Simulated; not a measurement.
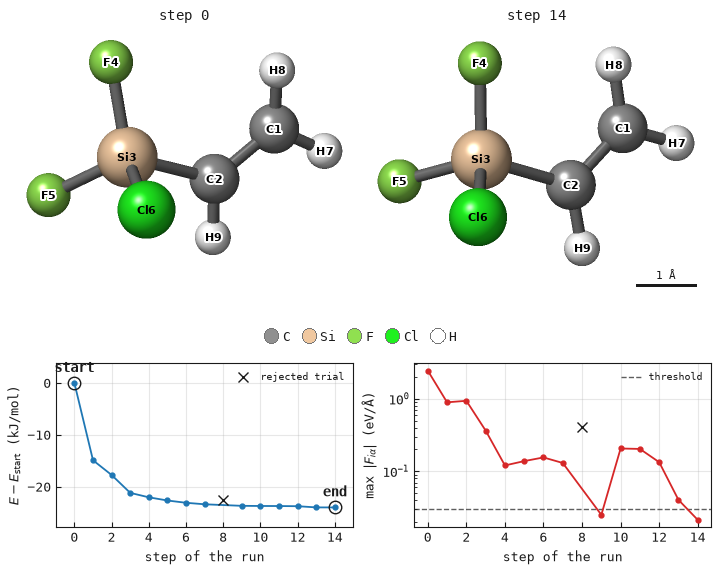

First and last geometry of a relaxation of C$_{2}$H$_{3}$ClF$_{2}$Si (coarse preliminary run), with the history of the run. A ball-and-stick model, seen at a tilt.

The start comes from a force field.

Level of theory: RKS PBE-D4/def2-SVP. Settings: force threshold 0.03 eV/Å; at most 200 steps.

Read the history and describe the run.

It converged. The atom that moves furthest after the best rigid fit is H9 (0.38 Å). Largest moves by element: H 0.38 Å, Cl 0.37 Å, F 0.32 Å, C 0.13 Å, Si 0.06 Å. Some distances before and after: C2–H9 1.045 → 1.104 Å, C1–H8 1.063 → 1.103 Å, C2–Si3 1.805 → 1.843 Å, C1–H7 1.079 → 1.103 Å. Among the angles between lasting bonds that change: Si3–C2–H9 111.3° → 118.9°, C2–Si3–Cl6 106.0° → 112.6°, C1–C2–Si3 127.1° → 121.4°. Among other motions, groups turn about C2–Si3 by about 20°. The energy falls by 24.0 kJ/mol in 13 accepted moves (14 points after the start). Largest force component: 2.4 eV/Å at the start, 0.021 eV/Å at the end. The line search rejected the trial step at point 8 of the run, counted from 0. The forces were under the threshold at step 9 (counted from 0), but the run went on from there. The run took about 60 core-seconds on a shared host.
